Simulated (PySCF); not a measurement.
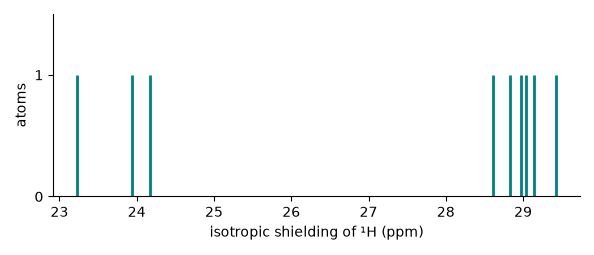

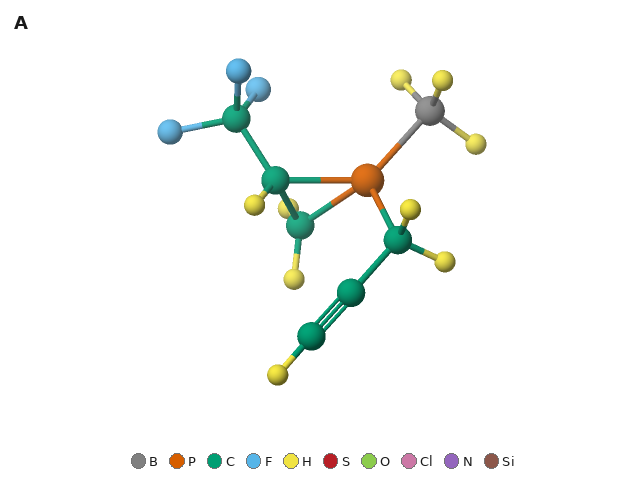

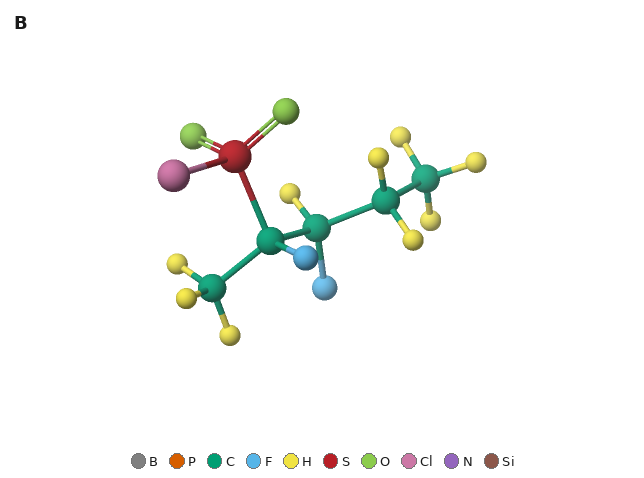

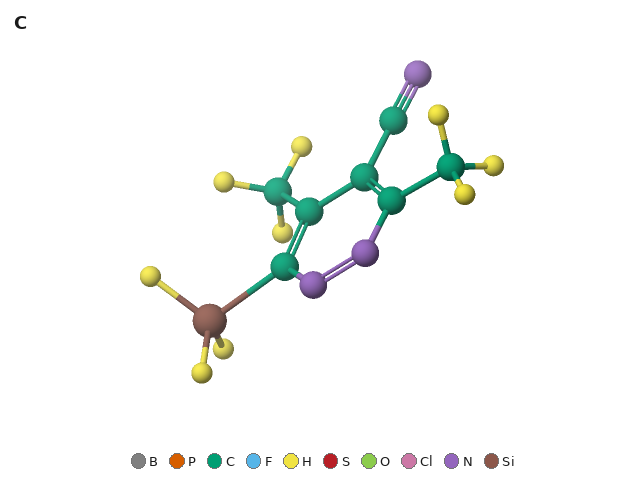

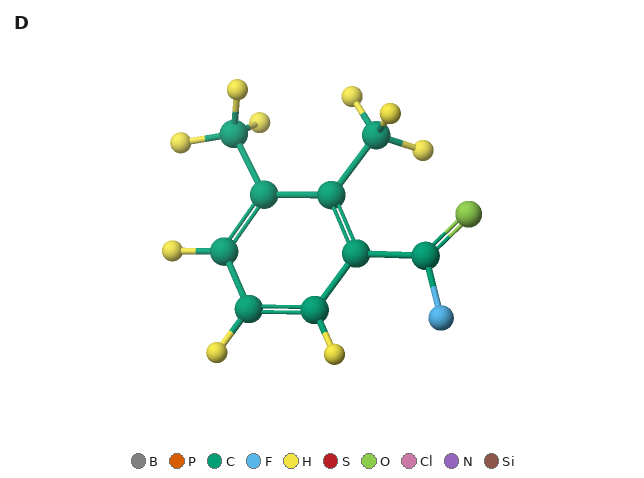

The sticks are computed shieldings of one of the molecules, for one fixed geometry (GFN2-xTB) with near-equal lines merged to their mean. Low shielding means a high chemical shift. Method: GIAO PBE0/pcSseg-1 NMR shielding, non-relativistic, gas phase (PySCF 2.14.0).

Match the spectrum to a structure.

D, `Cc1cccc(C(=O)F)c1C`. Its 9 H atoms give lines at 23.23, 23.94, 24.18, 28.61, 28.83, 28.97, 29.04, 29.15, 29.42 ppm.

The geometry is semi-empirical. Around B, P, Si such bond lengths and angles can be off by a tenth of an ångström or more and by several degrees, and values that hang on the shape move with them.

Run times: 4 timed runs behind this (PBE0/pcSseg-1 NMR shielding; inputs of 20 atoms) took 47 to 85 s of wall time each, on one thread of Arm Neoverse N1 or Arm Neoverse V2. The hosts were shared, so the times are rough.
